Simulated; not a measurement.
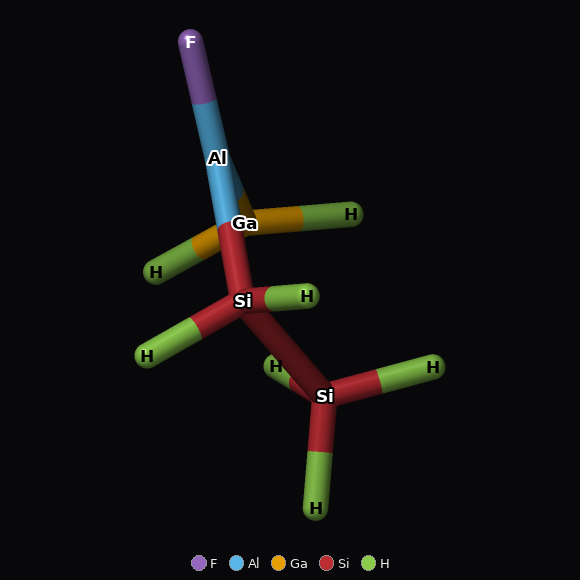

The picture shows the input geometry.

The calculation was set up as follows.

```yaml
crystal:
  periodic: [false, false, false]
  atoms:
    - {symbol: F, position_ang: [-2.728750, -1.242472, 1.908100]}
    - {symbol: Al, position_ang: [-1.543543, -0.516188, 1.010506]}
    - {symbol: Ga, position_ang: [-0.479479, 1.742255, 1.298748]}
    - {symbol: Si, position_ang: [-0.433050, -1.592711, -0.903876]}
    - {symbol: Si, position_ang: [1.355474, -0.076736, -0.826552]}
    - {symbol: H, position_ang: [-1.005341, 3.002826, 0.513334]}
    - {symbol: H, position_ang: [0.715848, 1.958598, 2.301960]}
    - {symbol: H, position_ang: [-1.140860, -1.362032, -2.197691]}
    - {symbol: H, position_ang: [0.080464, -2.989947, -0.875921]}
    - {symbol: H, position_ang: [2.355690, -0.448052, 0.208644]}
    - {symbol: H, position_ang: [0.776453, 1.248312, -0.343681]}
    - {symbol: H, position_ang: [2.047105, 0.276148, -2.093571]}
basis:
  gaussian: {orbitals: "6-31G*"}
hamiltonian: {xc: {name: BLYP}, dispersion: d4}
md: {timestep: 2 fs, n_steps: 50, ensemble: nvt_langevin, temperature: 1500, initial_velocities: maxwell_boltzmann, friction: 0.01, seed: 551}
```

It was started with:

```sh
dft run in.yaml --threads 2 --pin off --events-out ev --progress --plain --max-ram 32768MiB --backend cpu
```

Result (its end):

```
mean field -77552.53169358 eV, -2850.0029727452 hartree, gradient 2.3e-5 eV, S^2 0.000000; 1 other end points of the search recorded, 0 dependent functions left out
the calculation of the forces begins
reference -77552.53214280 eV, -2850.0029892534 hartree; 44, 44 occupied and 77, 77 virtual orbitals, 1448 factors
md step    50: t =   100.00 fs  T =  1184.0 K  F+E_penalty+E_count = -77553.27765748 eV  E_kin = 1.836467 eV  (29 SCF iters, 9 dispersion substeps)
Total energy: -77553.27810669 eV, -2850.0304029209 hartree
Atom 0 at    -2.615083    -1.248108     2.071493 Å, force     0.129707    -0.066300    -0.021988 eV/Å
Atom 1 at    -1.854203    -0.558554     0.738020 Å, force    -1.179066     2.296192     0.934010 eV/Å
Atom 2 at    -0.595963     2.005919     1.063902 Å, force    -0.945859    -2.451390     1.010863 eV/Å
Atom 3 at    -0.689332    -1.621998    -0.891652 Å, force     0.116238    -0.347905    -1.138723 eV/Å
Atom 4 at     0.847930     0.057986    -0.498216 Å, force     2.774228     0.019034    -0.578713 eV/Å
Atom 5 at    -0.382400     3.507520     0.719957 Å, force     0.095736     0.209515     0.053882 eV/Å
Atom 6 at    -0.084637     0.980591     2.457754 Å, force     0.163509     1.302233    -0.695618 eV/Å
Atom 7 at    -0.692829    -1.170164    -2.331736 Å, force    -0.463252    -0.440434     0.019053 eV/Å
Atom 8 at    -0.046391    -2.913161    -0.616661 Å, force     0.424245    -0.564015    -0.247980 eV/Å
Atom 9 at     1.710992    -0.020959     0.758660 Å, force    -0.347539     0.062690    -0.418527 eV/Å
Atom 10 at     0.667854     1.536951    -0.817309 Å, force    -0.359818    -0.032800     0.366116 eV/Å
Atom 11 at     1.857667    -0.135284    -1.689153 Å, force    -0.408129     0.013179     0.717627 eV/Å
Dipole moment:     0.016774    -0.055374    -0.451411 e Å
```

Self-consistency was reached.

The run behind this (12 atoms in its input) took 2.1 min on 2 threads of AMD EPYC 7R13. The host was shared with other jobs. The program was a development build.
